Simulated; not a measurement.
**Hf3H12O12: a changed input and its effect**

System: Hf3H12O12.
Method of the first run: RKS PBE-D4/def2-TZVP.

The geometry comes from this level: PBE-D4/def2-SVP. Text and figures count atoms from 1; the logs count them from 0 in places.

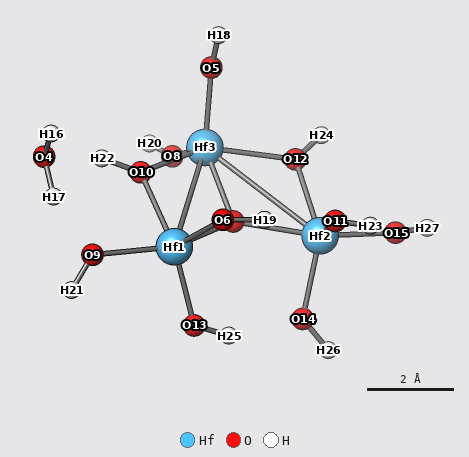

**Figure 1.** The structure (ball-and-stick view, seen at a tilt; atoms are numbered from 1 in the order of the input). Sticks mark near contacts.

### Input, the first run
```yaml
crystal:
  periodic: [false, false, false]
  atoms:
    - {symbol: Hf, position_ang: [-0.376749, 0.759374, -1.589382]}
    - {symbol: Hf, position_ang: [2.279801, 0.071040, 1.059690]}
    - {symbol: Hf, position_ang: [-1.096754, -0.678605, 1.435060]}
    - {symbol: O, position_ang: [-3.927326, -0.211009, -2.070574]}
    - {symbol: O, position_ang: [-1.588694, -2.561843, 1.495550]}
    - {symbol: O, position_ang: [0.686563, -0.660302, -2.422517]}
    - {symbol: O, position_ang: [0.349210, 0.335852, 0.358989]}
    - {symbol: O, position_ang: [-2.049068, 0.359762, 2.775184]}
    - {symbol: O, position_ang: [-1.894607, 1.263853, -2.879418]}
    - {symbol: O, position_ang: [-1.972861, -0.163110, -0.383756]}
    - {symbol: O, position_ang: [2.838737, -1.020465, -0.512313]}
    - {symbol: O, position_ang: [0.844070, -0.937533, 2.387777]}
    - {symbol: O, position_ang: [0.668047, 2.413533, -1.490837]}
    - {symbol: O, position_ang: [2.628054, 1.993691, 0.621384]}
    - {symbol: O, position_ang: [3.681992, -0.238237, 2.400086]}
    - {symbol: H, position_ang: [-3.839389, -1.017645, -2.611861]}
    - {symbol: H, position_ang: [-3.305383, 0.439816, -2.531241]}
    - {symbol: H, position_ang: [-1.620874, -3.485634, 1.217349]}
    - {symbol: H, position_ang: [1.540636, -0.913065, -1.995420]}
    - {symbol: H, position_ang: [-2.791819, 0.517147, 3.372517]}
    - {symbol: H, position_ang: [-1.987365, 2.093927, -3.376118]}
    - {symbol: H, position_ang: [-2.855834, -0.291293, -0.883501]}
    - {symbol: H, position_ang: [3.720383, -1.350627, -0.751129]}
    - {symbol: H, position_ang: [1.073507, -1.450020, 3.181136]}
    - {symbol: H, position_ang: [1.392813, 2.553555, -0.836008]}
    - {symbol: H, position_ang: [3.413259, 2.530667, 0.816148]}
    - {symbol: H, position_ang: [4.189643, -0.352828, 3.213195]}
basis:
  gaussian: {orbitals: def2-TZVP, fitting: {mean_field: def2-universal-jkfit}, initial_orbitals: start.molden}
hamiltonian: {xc: pbe, dispersion: d4}
scf: {omitted_lower_state_checks: [starts]}
output: {orbitals: {seedname: orbitals}}
```

Command:
```bash
dft run in.yaml --threads 2 --pin off --events-out ev --progress --plain --max-ram 22528MiB --backend cuda --devices 0, --max-vram 18GiB
```

Hardware: 2 CPU threads, shared host.

### Output (the first run)
```
Functional definition: PBE
  parameter kappa = 0.804
  parameter beta = 0.06672455060314922
  exchange = pbe_x(kappa = kappa, mu = beta*pi^2/3)
  correlation = pbe_c(beta = beta)
these checks for a lower state are left out or cut short: starts
1821 factors; integrals over basis functions are off by at most 8.8e-1 eV
mean field evaluation 1: about -28691.2643 eV, gradient 1.9e1 eV
mean field evaluation 2: about -28691.7693 eV, gradient 4.6e-1 eV
mean field evaluation 4: about -28691.7713 eV, gradient 1.5e-3 eV
mean field -28691.77126591 eV, -1054.4031460411 hartree, gradient 7.5e-6 eV, S^2 0.000000; 0 other end points of the search recorded, 0 dependent functions left out
reference -28691.77135230 eV, -1054.4031492160 hartree; 72, 72 occupied and 492, 492 virtual orbitals, 1821 factors
Total energy: -28692.50266345 eV, -1054.4300244049 hartree
Checks for a lower state left out: starts
```

The input of the second run differs as follows (lines with − go, lines with + come):
```diff
+total_charge: 1
+magnetization: {spin_polarized: true, initial_magnetization: 1}
```

Predict how the results change.

The two differ by one electron: at this geometry, removing it changes the energy by 8.65 eV. The HOMO goes from −6.22 to −10.61 eV. The LUMO goes from −1.17 to −10.67 eV. Where the LUMO lies below the HOMO, the two belong to different spins, or the levels aren't filled from the bottom.

### Output (the second run)
```
Functional definition: PBE
  parameter kappa = 0.804
  parameter beta = 0.06672455060314922
  exchange = pbe_x(kappa = kappa, mu = beta*pi^2/3)
  correlation = pbe_c(beta = beta)
these checks for a lower state are left out or cut short: starts
1821 factors; integrals over basis functions are off by at most 8.8e-1 eV
mean field evaluation 1: about -28682.4561 eV, gradient 1.3e1 eV
mean field evaluation 2: about -28683.0583 eV, gradient 9.6e-1 eV
mean field evaluation 4: about -28683.1223 eV, gradient 7.6e-1 eV
mean field evaluation 8: about -28683.1483 eV, gradient 8.5e-3 eV
mean field evaluation 16: about -28683.1483 eV, gradient 2.3e-4 eV
mean field -28683.14826831 eV, -1054.0862567240 hartree, gradient 2.6e-6 eV, S^2 0.752430; 0 other end points of the search recorded, 0 dependent functions left out
reference -28683.14834682 eV, -1054.0862596094 hartree; 72, 71 occupied and 492, 493 virtual orbitals, 1821 factors
Total energy: -28683.85143821 eV, -1054.1120977414 hartree
Checks for a lower state left out: starts
```

### The two runs side by side

```csv
quantity,the first run,the second run
outcome,converged,converged
total energy (hartree),−1054.430024,−1054.112098
HOMO (eV),−6.22,−10.61
LUMO (eV),−1.17,−10.67
basis functions,564,564
⟨S²⟩,–,0.752
wall time (shared host),3.1 s,13 s
```

Hardware for the timed runs behind this: one NVIDIA H100 GPU, with 2 threads of AMD EPYC 7R13. The machines and some GPUs were shared with other jobs. The program was a development build.
